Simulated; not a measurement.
Be3Te4

```cif
data_structure
_symmetry_space_group_name_H-M 'P 1'
_symmetry_Int_Tables_number 1
_cell_length_a 3.8814
_cell_length_b 3.8814
_cell_length_c 11.7152
_cell_angle_alpha 90.000
_cell_angle_beta 90.000
_cell_angle_gamma 90.000
_cell_volume 176.49
loop_
_atom_site_label
_atom_site_type_symbol
_atom_site_fract_x
_atom_site_fract_y
_atom_site_fract_z
_atom_site_occupancy
Be1 Be 0.50000 0.50000 0.24921 1
Be2 Be 0.50000 0.50000 0.75079 1
Be3 Be 0.00000 0.00000 0.00000 1
Te1 Te 0.50000 0.00000 0.36985 1
Te2 Te 0.00000 0.50000 0.63015 1
Te3 Te 0.50000 0.00000 0.87712 1
Te4 Te 0.00000 0.50000 0.12288 1
```

Space group P-4m2; a generated structure, not necessarily the stable one.

Computed with DFT PBE, scalar-relativistic, plane waves, PAW.

**Predict the valence pseudo-density and electron localisation function between the atoms.**

Be–Te (2.40 Å): ρ is about 0.53 e/Å³ halfway; the ELF peaks at about 0.90 between the atoms.

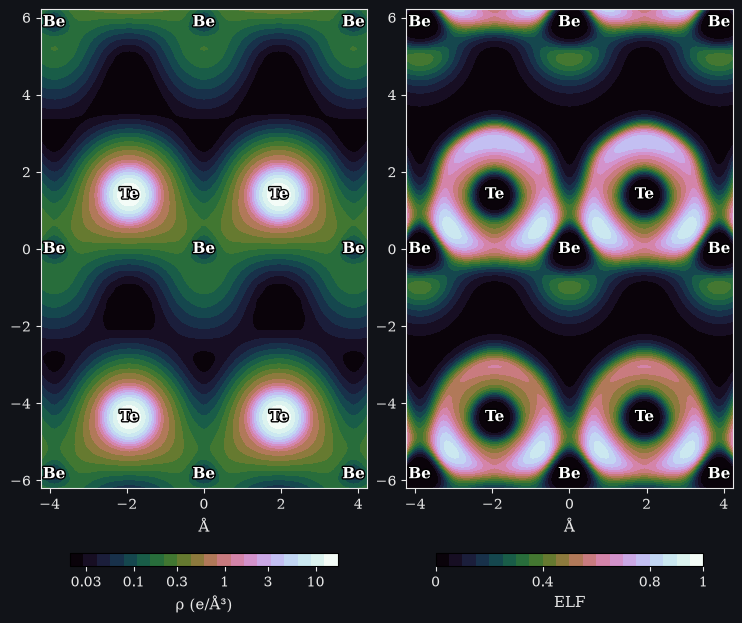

Computed valence pseudo-density and electron localisation function on the (100) plane of the conventional cell, in this order. 

Time and hardware: the PBE cell relaxation behind this (7 atoms in its input) took 51 s of wall time on 3 threads of AMD EPYC 7R43 (Zen 3), with a peak memory of 0.63 GiB. Launch command: `dft run input.yaml --threads 3 --pin off --max-ram 7680MiB --backend cpu --events-out ev --progress --plain --runs-dir out`. The host was shared, and the program was a development build.
